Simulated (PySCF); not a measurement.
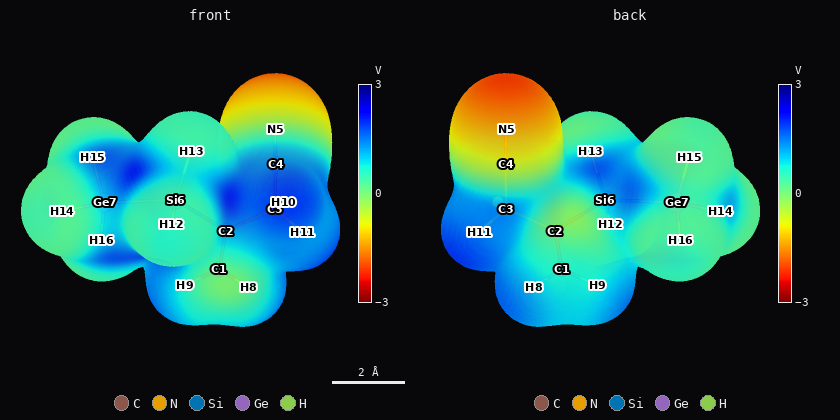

Figure. C$_{4}$H$_{9}$GeNSi (SMILES C=C(CC#N)[SiH2][GeH3]). The molecular electrostatic potential painted on the density surface at 0.004 e/bohr³, seen from the front and from behind; red is negative and blue positive.

Geometry: GFN2-xTB.

Theory: PySCF 2.14.0, wB97X-D/def2-SVPD, SCF density, gas phase.

```xyz
16

C    -0.4039   -0.8938   -1.5385
C    -0.6326    0.0725   -0.6623
C    -2.0440    0.5120   -0.3550
C    -2.3876    0.0975    0.9811
N    -2.6362   -0.2532    2.0403
Si    0.7552    0.9606    0.2738
Ge    2.4947   -0.5015    0.8048
H    -1.1941   -1.3961   -2.0780
H     0.5989   -1.2258   -1.7592
H    -2.1252    1.6015   -0.4086
H    -2.7607    0.0653   -1.0513
H     1.2149    2.0571   -0.5928
H     0.1709    1.5626    1.4767
H     3.8577    0.1057    0.6438
H     2.4994   -0.9940    2.2184
H     2.5849   -1.7615   -0.0046
```

### Where is the surface potential most negative and most positive?

The most negative region (about −2.1 V) lies over N5, the most positive (about +2.1 V) over Si6. N5 is a likely acceptor of a hydrogen bond.

### How polar is the molecule by this calculation?

Its dipole moment is 3.89 D.

Run time: the TDDFT wB97X-D/def2-SVPD run behind this (16 atoms in its input) needed 2.4 min on one thread of Arm Neoverse N1, with a peak memory of 1 GiB. The host was shared with other jobs.
